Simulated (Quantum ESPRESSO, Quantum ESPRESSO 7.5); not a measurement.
# CoSi2(111): a series in the number of trilayers

Wanted: a table for CoSi2(111) against the number of trilayers, and what can be fitted to it.

Method: plane-wave DFT, PBE, GBRV ultrasoft pseudopotentials, in Quantum ESPRESSO 7.5.

## (1) The structure

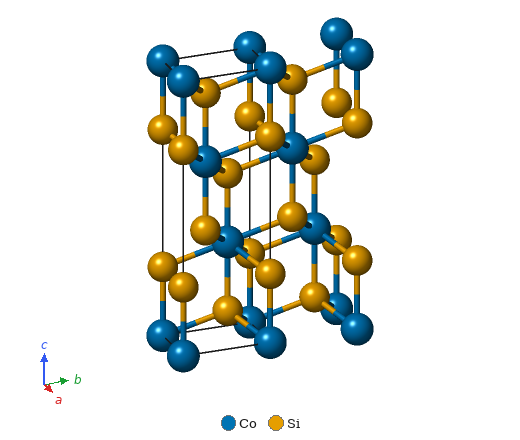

The cell as given, from the side, with the c axis up (cobalt blue, silicon orange). 1×2×1 cells are drawn. Some periodic images of atoms are drawn too.

Set-up: Symmetric 1×1 slabs with 16 Å of vacuum in the starting cell; the two outer layers of each face relax in a periodic cell and the inner ones are held; a run under open boundaries (ESM, bc1) then gives the work function. Cold smearing of 0.02 Ry, one mesh for all thicknesses. The slabs take the lattice constants of the bulk relaxed by the same program.

Members 4 and 5 took the same steps and show in the table alone.

This run has no spin polarisation, although Co can carry a moment. A spin-polarised state was not tried and may lie lower.

## (2) Variable-cell relaxation of the reference

The bulk crystal is relaxed in cell and atoms; the members are built on its lattice constants.

Contents of ref.vc.in:

```
&control
  prefix = 'ref.vc'
  outdir = './out'
  pseudo_dir = './pseudo'
  nstep = 40
  forc_conv_thr = 0.0003
  calculation = 'vc-relax'
/
&system
  ibrav = 0
  nat = 9
  ntyp = 2
  ecutwfc = 50
  ecutrho = 250
  occupations = 'smearing'
  smearing = 'mv'
  degauss = 0.02
/
&electrons
  conv_thr = 1e-09
  mixing_beta = 0.4
  electron_maxstep = 120
/
&ions
/
&cell
  press_conv_thr = 0.3
/
ATOMIC_SPECIES
  Co  58.9332  co_pbe_v1.2.uspp.F.UPF
  Si  28.0850  si_pbe_v1.uspp.F.UPF
CELL_PARAMETERS angstrom
  3.79009234715989 0.00000000000000 0.00000000000000
  -1.89504617357995 3.28231625532946 0.00000000000000
  0.00000000000000 0.00000000000000 9.28379232856918
ATOMIC_POSITIONS crystal
  Co  0.000000000000 0.000000000000 0.000000000000
  Si  0.333333333333 0.666666666667 0.083333333333
  Si  0.666666666667 0.333333333333 0.916666666667
  Co  0.333333333333 0.666666666667 0.333333333333
  Si  0.666666666667 0.333333333333 0.416666666667
  Si  0.000000000000 0.000000000000 0.250000000000
  Co  0.666666666667 0.333333333333 0.666666666667
  Si  0.000000000000 0.000000000000 0.750000000000
  Si  0.333333333333 0.666666666667 0.583333333333
K_POINTS automatic
  12 12 5 0 0 0
```

The run is started by

```sh
OMP_NUM_THREADS=1 mpirun -n 8 pw.x -nk 8 -in ref.vc.in > ref.vc.out
```

The program printed:

```text
Program PWSCF v.7.5 starts
[citation notice left out]

     Parallel version (MPI & OpenMP), running on       8 processor cores
     Number of MPI processes:                 8
     Threads/MPI process:                     1

     MPI processes distributed on     1 nodes
[...]
Current dimensions of program PWSCF are:
     Max number of different atomic species (ntypx) = 10
     Max number of k-points (npk) =  40000
     Max angular momentum in pseudopotentials (lmaxx) =  4
     Found identity + (  0.3333 -0.3333  0.3333) symmetry
     This is a supercell, fractional translations are disabled
     Message from routine setup:
     using ibrav=0 with symmetry is DISCOURAGED, use correct ibrav instead

     K-points division:     npool     =       8
     Subspace diagonalization in iterative solution of the eigenvalue problem:
     a serial algorithm will be used

     G-vector sticks info
     --------------------
     sticks:   dense  smooth     PW     G-vecs:    dense   smooth      PW
     Sum         877     703    211                51881    37081    5977

     Using Slab Decomposition

     bravais-lattice index     =            0
     lattice parameter (alat)  =       7.1622  a.u.
     unit-cell volume          =     779.3853 (a.u.)^3
     number of atoms/cell      =            9
     number of atomic types    =            2
     number of electrons       =        75.00
     number of Kohn-Sham states=           46
     kinetic-energy cutoff     =      50.0000  Ry
     charge density cutoff     =     250.0000  Ry
     scf convergence threshold =      1.0E-09
     mixing beta               =       0.4000
     number of iterations used =            8  plain     mixing
     energy convergence thresh.=      1.0E-04
     force convergence thresh. =      3.0E-04
     press convergence thresh. =      3.0E-01
     Exchange-correlation= SLA  PW   PBE  PBE
                           (   1   4   3   4   0   0   0)
     nstep                     =           40

     celldm(1)=   7.162237  celldm(2)=   0.000000  celldm(3)=   0.000000
     celldm(4)=   0.000000  celldm(5)=   0.000000  celldm(6)=   0.000000

     crystal axes: (cart. coord. in units of alat)
               a(1) = (   1.000000   0.000000   0.000000 )
               a(2) = (  -0.500000   0.866025   0.000000 )
               a(3) = (   0.000000   0.000000   2.449490 )

     reciprocal axes: (cart. coord. in units 2 pi/alat)
               b(1) = (  1.000000  0.577350 -0.000000 )
               b(2) = (  0.000000  1.154701  0.000000 )
               b(3) = (  0.000000 -0.000000  0.408248 )

     PseudoPot. # 1 for Co read from file:
     ./pseudo/co_pbe_v1.2.uspp.F.UPF
     Pseudo is Ultrasoft + core correction, Zval = 17.0
     Generated by new atomic code, or converted to UPF format
     Using radial grid of  863 points,  6 beta functions with:
                l(1) =   0
                l(2) =   0
                l(3) =   1
                l(4) =   1
                l(5) =   2
                l(6) =   2
     Q(r) pseudized with  8 coefficients,  rinner =    1.200   1.200   1.200
                                                       1.200   1.200

     PseudoPot. # 2 for Si read from file:
     ./pseudo/si_pbe_v1.uspp.F.UPF
     Pseudo is Ultrasoft + core correction, Zval =  4.0
     Generated by new atomic code, or converted to UPF format
     Using radial grid of  899 points,  6 beta functions with:
                l(1) =   0
                l(2) =   0
                l(3) =   1
                l(4) =   1
                l(5) =   2
                l(6) =   2
     Q(r) pseudized with  8 coefficients,  rinner =    0.900   0.900   0.900
                                                       0.900   0.900

     atomic species   valence    mass     pseudopotential
     Co               17.00    58.93320     Co( 1.00)
     Si                4.00    28.08500     Si( 1.00)

     12 Sym. Ops., with inversion, found

   Cartesian axes

     site n.     atom                  positions (alat units)
         1        Co     tau(   1) = (   0.0000000   0.0000000   0.0000000  )
         2        Si     tau(   2) = (  -0.0000000   0.5773503   0.2041241  )
         3        Si     tau(   3) = (   0.5000000   0.2886751   2.2453656  )
         4        Co     tau(   4) = (  -0.0000000   0.5773503   0.8164966  )
         5        Si     tau(   5) = (   0.5000000   0.2886751   1.0206207  )
         6        Si     tau(   6) = (   0.0000000   0.0000000   0.6123724  )
         7        Co     tau(   7) = (   0.5000000   0.2886751   1.6329932  )
         8        Si     tau(   8) = (   0.0000000   0.0000000   1.8371173  )
         9        Si     tau(   9) = (  -0.0000000   0.5773503   1.4288690  )

     number of k points=    81  Marzari-Vanderbilt smearing, width (Ry)=  0.0200
                       cart. coord. in units 2pi/alat
        k(    1) = (   0.0000000   0.0000000   0.0000000), wk =   0.0027778
        k(    2) = (   0.0000000   0.0000000   0.0816497), wk =   0.0055556
        k(    3) = (   0.0000000   0.0000000   0.1632993), wk =   0.0055556
        k(    4) = (   0.0000000   0.0962250   0.0000000), wk =   0.0166667
        k(    5) = (   0.0000000   0.0962250   0.0816497), wk =   0.0166667
        k(    6) = (   0.0000000   0.0962250   0.1632993), wk =   0.0166667
        k(    7) = (   0.0000000   0.1924501   0.0000000), wk =   0.0166667
        k(    8) = (   0.0000000   0.1924501   0.0816497), wk =   0.0166667
        k(    9) = (   0.0000000   0.1924501   0.1632993), wk =   0.0166667
        k(   10) = (   0.0000000   0.2886751   0.0000000), wk =   0.0166667
[...]
k(   81) = (  -0.2500000   0.5292377  -0.1632993), wk =   0.0333333

     Dense  grid:    51881 G-vectors     FFT dimensions: (  40,  40,  90)

     Smooth grid:    37081 G-vectors     FFT dimensions: (  36,  36,  80)

     Estimated max dynamical RAM per process >     109.11 MB

     Estimated total dynamical RAM >     784.22 MB

     Check: negative core charge=   -0.000013

     Initial potential from superposition of free atoms

     starting charge      71.9960, renormalised to      75.0000
     Starting wfcs are   63 randomized atomic wfcs

     total cpu time spent up to now is        5.1 secs

     per-process dynamical memory:    94.4 Mb

     Self-consistent Calculation

     iteration #  1     ecut=    50.00 Ry     beta= 0.40
     Davidson diagonalization with overlap
     ethr =  1.00E-02,  avg # of iterations =  4.0

     total cpu time spent up to now is       16.1 secs

     total energy              =    -928.83359242 Ry
[...]
10.3727  10.6137  10.6640  10.7672  10.8431  10.9298  11.1182  11.6646
    12.1955  12.8639  13.1652  13.5840  13.7410  14.4837  14.9598  15.0544
    15.3070  15.7480  16.2900  16.5408  16.6396  16.6623

          k = 0.0000 0.0962 0.1633 (  4606 PWs)   bands (ev):

   -82.0204 -82.0204 -82.0203 -45.3422 -45.3421 -45.3419 -45.3419 -45.3419
   -45.3418 -45.3417 -45.3402 -45.3397  -0.0049   0.3279   2.7970   3.8245
     7.3335   7.9216   8.6670   8.7958   8.8692   8.8938   8.9463   9.2349
    10.3965  10.4513  10.6513  10.8535  10.9034  10.9237  11.1451  12.0544
    12.3946  12.4601  13.3802  13.6293  13.6454  14.1714  14.8465  15.0052
    15.1976  15.6660  16.3000  16.3366  16.5785  16.8071

[...]
the Fermi energy is    12.7164 ev

!    total energy              =    -953.34713029 Ry
     estimated scf accuracy    <          6.4E-11 Ry
     smearing contrib. (-TS)   =       0.00403968 Ry
     internal energy E=F+TS    =    -953.35116997 Ry

     The total energy is F=E-TS. E is the sum of the following terms:
     one-electron contribution =    -714.12461181 Ry
     hartree contribution      =     396.30813932 Ry
     xc contribution           =    -124.69937233 Ry
     ewald contribution        =    -510.83532515 Ry

     convergence has been achieved in  23 iterations

     Forces acting on atoms (cartesian axes, Ry/au):

     atom    1 type  1   force =     0.00000000    0.00000000    0.00000000
     atom    2 type  2   force =     0.00000000    0.00000000    0.00001429
     atom    3 type  2   force =     0.00000000    0.00000000   -0.00001429
     atom    4 type  1   force =    -0.00000000   -0.00000000   -0.00000160
     atom    5 type  2   force =     0.00000000    0.00000000    0.00001423
     atom    6 type  2   force =    -0.00000000    0.00000000   -0.00001417
     atom    7 type  1   force =    -0.00000000   -0.00000000    0.00000160
     atom    8 type  2   force =     0.00000000   -0.00000000    0.00001417
     atom    9 type  2   force =     0.00000000    0.00000000   -0.00001423

     Total force =     0.000035     Total SCF correction =     0.000008
     SCF correction compared to forces is large: reduce conv_thr to get better values

     Computing stress (Cartesian axis) and pressure

          total   stress  (Ry/bohr**3)                   (kbar)     P=       -4.13
  -0.00003003  -0.00000000   0.00000000           -4.42       -0.00        0.00
  -0.00000000  -0.00003003   0.00000000           -0.00       -4.42        0.00
   0.00000000   0.00000000  -0.00002423            0.00        0.00       -3.56

     BFGS Geometry Optimization
     Energy error            =      4.7E-05 Ry
     Gradient error          =      1.4E-05 Ry/Bohr
     Cell gradient error     =      4.4E+00 kbar

     number of scf cycles    =   1
     number of bfgs steps    =   0

     enthalpy           new  =    -953.3471302870 Ry

     new trust radius        =       0.0041920664 bohr
     new conv_thr            =       0.0000000010 Ry

     new unit-cell volume =    777.74398 a.u.^3 (   115.24977 Ang^3 )
     density =      4.97528 g/cm^3

CELL_PARAMETERS (angstrom)
   3.787246760  -0.000000000   0.000000000
  -1.893623380   3.279851905   0.000000000
   0.000000000   0.000000000   9.278167786

ATOMIC_POSITIONS (crystal)
Co               0.0000000000        0.0000000000        0.0000000000
Si               0.3333333333        0.6666666667        0.0833341480
Si               0.6666666667        0.3333333333        0.9166658520
Co               0.3333333333        0.6666666667        0.3333332420
Si               0.6666666667        0.3333333333        0.4166674780
Si              -0.0000000000        0.0000000000        0.2499991922
Co               0.6666666667        0.3333333333        0.6666667580
Si              -0.0000000000       -0.0000000000        0.7500008078
Si               0.3333333333        0.6666666667        0.5833325220

[...]
NEW-OLD atomic charge density approx. for the potential
     New effective cutoffs (rho, wfc):  250.24   50.07

     Check: negative core charge=   -0.000013

     total cpu time spent up to now is      208.1 secs

     per-process dynamical memory:   110.0 Mb

     Self-consistent Calculation

     iteration #  1     ecut=    50.00 Ry     beta= 0.40
     Davidson diagonalization with overlap
     ethr =  1.00E-06,  avg # of iterations =  2.0

     Threshold (ethr) on eigenvalues was too large:
     Diagonalizing with lowered threshold

     Davidson diagonalization with overlap
     ethr =  2.40E-08,  avg # of iterations =  1.7

     total cpu time spent up to now is      225.0 secs

     total energy              =    -953.34714442 Ry
     estimated scf accuracy    <       0.00002447 Ry

[...]
iteration #  9     ecut=    50.00 Ry     beta= 0.40
[...]
End of self-consistent calculation

          k = 0.0000 0.0000 0.0000 (  4551 PWs)   bands (ev):

   -81.9897 -81.9896 -81.9896 -45.3115 -45.3115 -45.3115 -45.3115 -45.3112
   -45.3112 -45.3108 -45.3108 -45.3088  -0.3496   1.2961   1.2961   5.6119
     5.6119   8.7070   8.7070   8.7073   9.1118   9.1118   9.1118   9.1118
    10.8072  10.8072  10.8072  10.8072  10.8806  10.8806  11.1907  11.1907
    13.2415  13.2415  13.2415  13.2415  13.5356  15.3833  15.3833  16.2151
    16.2169  16.2169  16.2298  16.2303  16.2303  16.4238

          k =-0.0000-0.0000 0.0817 (  4593 PWs)   bands (ev):

   -81.9897 -81.9896 -81.9896 -45.3116 -45.3116 -45.3115 -45.3115 -45.3112
   -45.3112 -45.3112 -45.3103 -45.3089  -0.2820   0.7150   1.9838   4.6653
     6.5354   8.5356   8.7313   8.7313   9.0154   9.0154   9.1727   9.1727
    10.7405  10.7405  10.8218  10.8594  10.8594  10.9632  10.9632  11.7624
    12.7165  12.7165  13.6104  13.8316  13.8316  15.0439  15.1348  15.4704
    15.6199  15.6199  16.2917  16.2917  16.6430  16.6430

          k =-0.0000-0.0000 0.1634 (  4612 PWs)   bands (ev):

   -81.9896 -81.9896 -81.9896 -45.3117 -45.3117 -45.3114 -45.3114 -45.3114
   -45.3113 -45.3113 -45.3097 -45.3093  -0.0800   0.2538   2.7311   3.7791
     7.3737   8.0640   8.8005   8.8005   8.9025   8.9025   9.1989   9.1989
    10.6422  10.7537  10.7537  10.8072  10.8072  11.1368  11.1368  12.3558
    12.3558  12.5332  13.3773  14.4377  14.4377  14.4683  14.7560  15.0330
    15.0330  15.4773  16.2302  16.2302  16.9561  16.9561

          k = 0.0000 0.0963-0.0000 (  4632 PWs)   bands (ev):

   -81.9897 -81.9896 -81.9896 -45.3118 -45.3117 -45.3116 -45.3115 -45.3114
   -45.3112 -45.3107 -45.3107 -45.3088  -0.2557   1.3860   1.3861   5.6535
     5.6598   8.4855   8.7253   8.7425   8.8136   9.0151   9.1012   9.2785
    10.4033  10.5207  10.8233  10.8787  10.9594  11.0357  11.1105  11.1337
    12.5810  12.7371  13.2253  13.4992  13.6335  14.8941  15.1560  15.2372
    15.4808  15.8353  16.3376  16.5212  16.5681  16.8321

          k = 0.0000 0.0963 0.0817 (  4615 PWs)   bands (ev):

   -81.9897 -81.9896 -81.9896 -45.3118 -45.3116 -45.3116 -45.3116 -45.3114
   -45.3112 -45.3111 -45.3102 -45.3090  -0.1883   0.8065   2.0719   4.7260
     6.5578   8.3311   8.7227   8.7864   8.8880   8.9150   9.0332   9.2992
    10.3993  10.6437  10.6916  10.7939  10.8700  10.9574  11.1464  11.6955
    12.2287  12.8983  13.1998  13.6329  13.7785  14.5207  14.9984  15.0995
    15.3484  15.7864  16.3313  16.5820  16.6850  16.7091

          k = 0.0000 0.0963 0.1634 (  4606 PWs)   bands (ev):

   -81.9896 -81.9896 -81.9896 -45.3118 -45.3117 -45.3115 -45.3115 -45.3115
   -45.3113 -45.3113 -45.3097 -45.3093   0.0132   0.3465   2.8189   3.8478
     7.3597   7.9476   8.6916   8.8207   8.8940   8.9186   8.9708   9.2594
    10.4263  10.4776  10.6778  10.8806  10.9307  10.9518  11.1734  12.0875
    12.4283  12.4926  13.4181  13.6665  13.6807  14.2137  14.8929  15.0491
    15.2385  15.7044  16.3426  16.3778  16.6224  16.8520

[...]
11.2850  11.4352  11.7114  11.7431  11.9599  12.0680  12.9160  14.8051
[key lines of the parts left out:]
total energy              =    -953.34715627 Ry
```

Elapsed: 10 min, on 8 MPI ranks of Arm Neoverse N1, shared host; peak memory 1.1 GiB; 83 min of CPU time.

Little changed from the start: no atom moved by 0.005 Å and no cell edge by 0.1 %.

 The last row is no step: it is a fresh SCF in the final cell with a new plane-wave basis, +0 meV from the row before.

Numbers from this step:

- free energy: -12970.9485 eV
- Fermi energy: 12.75 eV

(Continued in part 2 of 8.)

[Logs are printed without paths, hosts, clocks, repeated set-up lines and the standing remarks that a program may print on its own settings, such as how far it seeks lower states.]

[Hosts, paths, dates, database ids (printed as entryN), source tags and the programs' standing remarks are cut or masked in the printed files.]

[Maps of the electrostatic potential energy from the unnamed code leave out the sawtooth potential of an applied field or a dipole correction, so their vacuum need not be flat; planar profiles and work functions include it.]
